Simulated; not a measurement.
## MoS: single-point calculation

The run: single-point calculation of MoS (F-43m, 2 atoms in the cell). Method and program: DFT, r2SCAN, paw_fr, spin-orbit coupling.

The structure was built on a prototype by a generator; it need not be a known phase. The run did not end well. Figures and captions count atoms from 1; the log counts them from 0 in places.

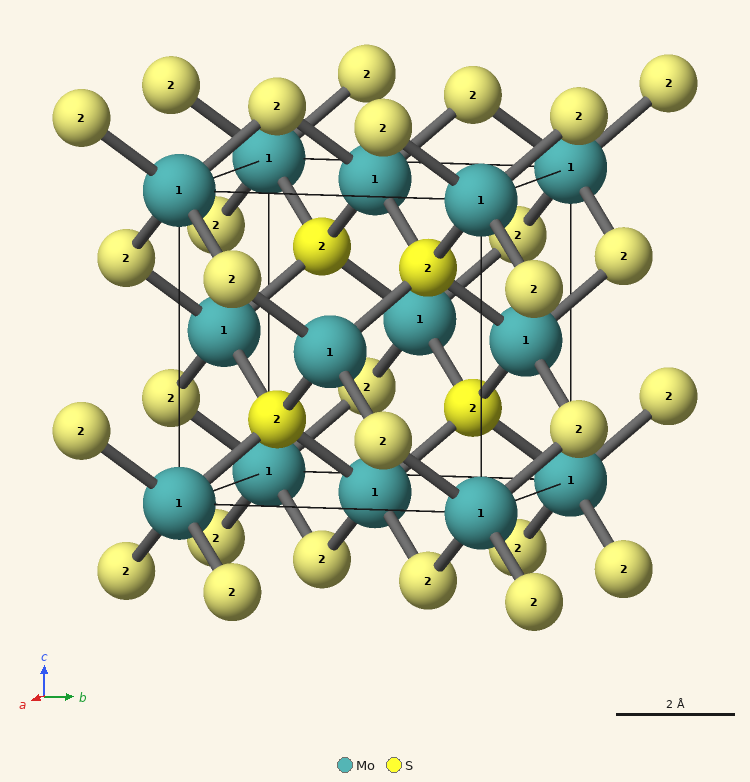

The structure (ball-and-stick view of the cell 4 times as large as that of the calculation, set on its symmetry axes, seen slightly off an axis; neighbours outside the cell are drawn fainter; atoms are numbered from 1 in the order of the input). An atom can appear more than once, as a periodic image. Near neighbours in the periodic cell (some may lie outside the picture): Mo has 4 S at 2.32 Å; S has 4 Mo at 2.32 Å.

**The input**
```yaml
crystal:
  lattice:
    - [0.0, 2.6776536121, 2.6776536121]
    - [2.6776536121, 0.0, 2.6776536121]
    - [2.6776536121, 2.6776536121, 0.0]
  atoms:
    - { symbol: Mo, position: [0.0, 0.0, 0.0], spin: 3.0, spin_axis: [0, 0, 1] }
    - { symbol: S, position: [0.25, 0.25, 0.25] }
basis:
  ecutwfc: "800 eV"
  ecutrho_ratio: 4
  xc_grid: 1
kpoints:
  mp_grid: { grid: [12, 12, 12] }
hamiltonian:
  xc: r2scan
  pseudopotentials: { kind: paw_fr }
scf:
  occupations: { method: gaussian, width: 0.05 }
output:
  forces: true
  stress: true
magnetization:
  noncollinear: true
  spin_orbit: true
```

Hardware: 2 threads of Arm Neoverse V2, 24 GiB of memory available, shared host.

Command:
```bash
dft run input.yaml --threads 2 --pin off --max-ram 2662MiB --backend cpu --events-out ev --progress --plain --runs-dir out
```

**Output**
```
Engine: dft, aarch64-unknown-linux-gnu
Pseudopotentials: kind: paw_fr
Pseudopotential: Mo, paw_fr, valence charge 14, recommended cutoff 500 eV (meta_gga), Mo.paw#standard-fr
Pseudopotential: S, paw_fr, valence charge 6, recommended cutoff 500 eV (meta_gga), S.paw#standard-fr
Functional definition: r2SCAN
  parameter k0 = 0.174
  parameter k1 = 0.065
  parameter a1 = 4.9479
  exchange = r2scan_x(k0 = k0, k1 = k1, a1 = a1)
  correlation = r2scan_c
Crystal: 2 atoms, lattice volume = 38.397 Å³
Basis set: ecut = 800 eV, 1989 PW (Γ)
Bands: 28, of which v1, the nominal top of the filled ones, is band 20 counted from 1 (19 counted from 0)
Symmetry: 4 space group operations + 4 with time reversal
Magnetic group: BNS 119.319 (UNI 979), of the structure as read, at distance tolerance 3.4e-5 Å
k-points: 262 of 1728 (time reversal used)
Projection manifold: j_resolved (fully-relativistic pseudo-atomic orbitals)
Non-local potential: Mo, projectors of the file, l = 0: 3, l = 1: 4, l = 2: 4, l = 3: 2
Non-local potential: S, projectors of the file, l = 0: 2, l = 1: 4, l = 2: 4
PAW form: soft (Blöchl's): semilocal exchange-correlation on the pseudo side does not see the compensation charge
PAW frozen core: Mo, regenerated for the run's functional (the file was generated under x = pbe(κ = 0.804, μ = 0.2195149727645171), c = pbe(β = 0.06672455060314922))
PAW frozen core: S, regenerated for the run's functional (the file was generated under x = pbe(κ = 0.804, μ = 0.2195149727645171), c = pbe(β = 0.06672455060314922))
PAW one-centre angular grid: Mo, 590 points (default); XC on 224 Gauss nodes
PAW one-centre angular grid: S, 302 points (default); XC on 160 Gauss nodes
Initial density: superposition of atomic densities (chi_scale 0.1, normalization cell)
Starting moments: Σ|m| = 3 μB on 1 of 2 sites
Initial wavefunctions: pseudopotential atomic-orbital guess
Functional: x = r2scan, c = r2scan; τ floored in thin density (d = 2e-4 eV/Å³)
SCF iter   1: F=—  HF=-5867.288486 eV  |F-HF|=—  |Δ(HF+E_count)|=         —  Δρ=1.34e-1  dr2=2.54e0  dr2_τ=1.46e-1  dr2_m=1.59e0  ethr=3.10e-3  |M|=1.62e0 ∫|m|=1.70e0 μB  |m|>n=0.0e0 m-floor=0.0e0 τ_xc=0.0e0  β_m=1.00  ⟨swp⟩=7.6  Hψ=40973  notcnv=0  defer=10
preconditioner: auto → Kerker (q_TF=auto, 2.447 Å⁻¹)  [metal: Δε(μ)=0.001 eV  Ē_g=9.402 eV  σ=0.050 eV  W_gap=0.01  n_scr=14 (ndim 8)  ℏωp=20.8 eV  f_vac=0.000  D(μ)=1.33/eV (n_scr^D=14)]
spin=Noncollinear: Kerker preconditioning applied to the charge; magnetization (m_x, m_y, m_z) channels mix plain (no charge-response kernel on spin).
SCF iter   2: F=—  HF=-5867.745486 eV  |F-HF|=—  |Δ(HF+E_count)|=   4.57e-1  Δρ=4.56e-2  dr2=9.94e-1  dr2_τ=1.06e-2  dr2_m=2.62e-2  ethr=3.10e-3  |M|=1.41e0 ∫|m|=1.51e0 μB  |m|>n=0.0e0 m-floor=0.0e0 τ_xc=6.0e-4  β_m=1.00  ⟨swp⟩=2.6  Hψ=16447  notcnv=0  defer=572  κ⁻¹=1.0e0(r=1)
SCF iter   3: F=—  HF=-5867.541648 eV  |F-HF|=—  |Δ(HF+E_count)|=   2.04e-1  Δρ=1.65e-2  dr2=6.41e-2  dr2_τ=1.14e-2  dr2_m=1.34e-3  ethr=3.10e-3  |M|=1.33e0 ∫|m|=1.44e0 μB  |m|>n=0.0e0 m-floor=0.0e0 τ_xc=8.1e-4  β_m=1.00  ⟨swp⟩=2.9  Hψ=12757  notcnv=0  defer=575  κ⁻¹=1.5e-3(r=2)
SCF iter   4: F=—  HF=-5867.564048 eV  |F-HF|=—  |Δ(HF+E_count)|=   2.24e-2  Δρ=1.17e-2  dr2=6.99e-2  dr2_τ=1.40e-3  dr2_m=9.96e-4  ethr=3.21e-4  |M|=1.31e0 ∫|m|=1.40e0 μB  |m|>n=0.0e0 m-floor=0.0e0 τ_xc=1.2e-3  β_m=1.00  ⟨swp⟩=3.2  Hψ=15892  notcnv=0  defer=545  κ⁻¹=3.8e-4(r=3)
SCF iter   5: F=—  HF=-5867.550989 eV  |F-HF|=—  |Δ(HF+E_count)|=   1.31e-2  Δρ=2.74e-3  dr2=2.72e-3  dr2_τ=5.34e-4  dr2_m=2.58e-4  ethr=3.21e-4  |M|=1.28e0 ∫|m|=1.37e0 μB  |m|>n=0.0e0 m-floor=0.0e0 τ_xc=1.4e-3  β_m=1.00  ⟨swp⟩=2.3  Hψ=11866  notcnv=0  defer=545  κ⁻¹=2.1e-5(r=4)
SCF iter   6: F=—  HF=-5867.553482 eV  |F-HF|=—  |Δ(HF+E_count)|=   2.49e-3  Δρ=1.74e-3  dr2=2.76e-4  dr2_τ=3.53e-5  dr2_m=2.66e-4  ethr=1.36e-5  |M|=1.26e0 ∫|m|=1.34e0 μB  |m|>n=0.0e0 m-floor=0.0e0 τ_xc=1.5e-3  β_m=1.00  ⟨swp⟩=2.1  Hψ=13544  notcnv=0  defer=538  κ⁻¹=3.6e-6(r=5)
SCF iter   7: F=—  HF=-5867.555582 eV  |F-HF|=—  |Δ(HF+E_count)|=   2.10e-3  Δρ=1.31e-3  dr2=1.03e-4  dr2_τ=2.08e-5  dr2_m=1.52e-4  ethr=1.38e-6  |M|=1.24e0 ∫|m|=1.32e0 μB  |m|>n=0.0e0 m-floor=0.0e0 τ_xc=1.7e-3  β_m=1.00  ⟨swp⟩=2.1  Hψ=13063  notcnv=0  defer=532  κ⁻¹=1.4e-6(r=6)
SCF iter   8: F=—  HF=-5867.557297 eV  |F-HF|=—  |Δ(HF+E_count)|=   1.72e-3  Δρ=8.68e-4  dr2=2.28e-4  dr2_τ=8.02e-6  dr2_m=6.64e-5  ethr=5.16e-7  |M|=1.23e0 ∫|m|=1.31e0 μB  |m|>n=0.0e0 m-floor=0.0e0 τ_xc=1.7e-3  β_m=1.20  ⟨swp⟩=2.3  Hψ=12700  notcnv=0  defer=531
Mixer restart at iter 8: flushing history
spin-set hold released at iteration 8 (site moments contracting): the magnetisation degrees of freedom join the quasi-Newton model from the next iteration; the mixer history was flushed
SCF iter   9: F=—  HF=-5867.558311 eV  |F-HF|=—  |Δ(HF+E_count)|=   1.01e-3  Δρ=4.69e-4  dr2=8.62e-5  dr2_τ=3.09e-6  dr2_m=1.15e-5  ethr=5.16e-7  |M|=1.23e0 ∫|m|=1.30e0 μB  |m|>n=0.0e0 m-floor=0.0e0 τ_xc=1.8e-3  β_m=1.20  ⟨swp⟩=2.1  Hψ=12124  notcnv=0  defer=531  κ⁻¹=1.0e0(r=1)
SCF iter  10: F=—  HF=-5867.559463 eV  |F-HF|=—  |Δ(HF+E_count)|=   1.15e-3  Δρ=2.25e-4  dr2=1.22e-5  dr2_τ=1.56e-7  dr2_m=6.66e-7  ethr=4.31e-7  |M|=1.23e0 ∫|m|=1.29e0 μB  |m|>n=0.0e0 m-floor=0.0e0 τ_xc=1.8e-3  β_m=1.20  ⟨swp⟩=2.5  Hψ=12309  notcnv=0  defer=532  κ⁻¹=4.7e-2(r=2)
SCF iter  11: F=—  HF=-5867.559731 eV  |F-HF|=—  |Δ(HF+E_count)|=   2.68e-4  Δρ=1.54e-4  dr2=6.86e-6  dr2_τ=7.08e-8  dr2_m=2.43e-7  ethr=6.12e-8  |M|=1.23e0 ∫|m|=1.29e0 μB  |m|>n=0.0e0 m-floor=0.0e0 τ_xc=1.9e-3  β_m=1.20  ⟨swp⟩=2.4  Hψ=12209  notcnv=0  defer=532  κ⁻¹=4.5e-3(r=3)
```

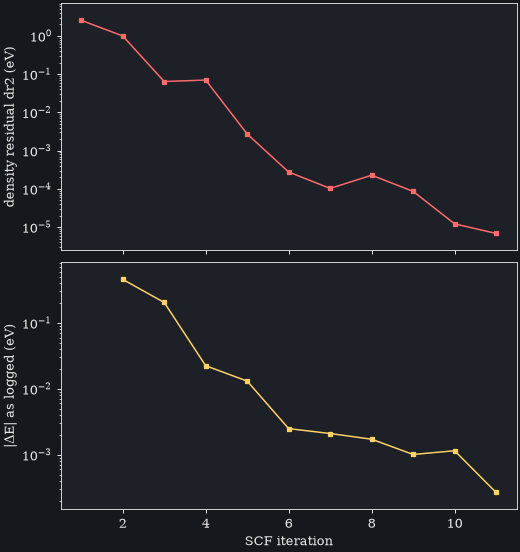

Convergence of the self-consistent field: density residual dr2 and size of the energy change against the SCF iteration. The run ended after 11 iterations.

```
Error: SIGTERM received: cancelled by the caller after 11 completed SCF iterations
```

**Outcome**

| quantity | value |
| --- | --- |
| outcome | stopped at the time limit |
| space group (tolerance 0.01 Å) | F-43m (216) |
| wall time | 97 s (CPU time 3.2 min) |
| peak memory | 1.5 GiB |

**What went wrong**

Settings chosen away from the usual ones: hamiltonian.pseudopotentials = {"kind": "paw_fr"}, magnetization = {"noncollinear": true, "spin_orbit": true}, basis.xc_grid = 1, basis.ecutwfc = "800 eV". The run was cut off by its time limit, so the output is incomplete. Warnings of the run: cancelled by the caller after 11 completed SCF iterations.
